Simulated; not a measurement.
# 80SiO₂–10CaO–10Al₂O₃ (mol %) glass: distribution of bond angles

An 80SiO₂–10CaO–10Al₂O₃ (mol %) glass at 2.45 g/cm³. The cell comes from a melt at 4000 K, run with the pair potential of Pedone and co-workers (2006) and cooled to 300 K at 60 K/ps. After that cell and atoms were relaxed with PBE.

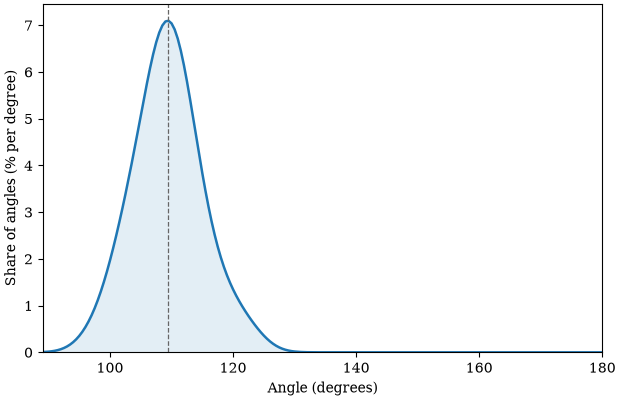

The O–Si–O angles average 109.4° with a standard deviation of 5.2°; every Si atom has four neighbours, and a regular tetrahedron has 109.5° (dashed). The curve is smoothed by 3°.

Unless a measurement is named, the values are calculated.

The run (cell relaxation, PBE, CaAl2Si8O20, 62 atoms, k-mesh 1×1×1, cutoff 420 eV) took 64 s on 8 threads of Intel Xeon at 2.70GHz, shared host.
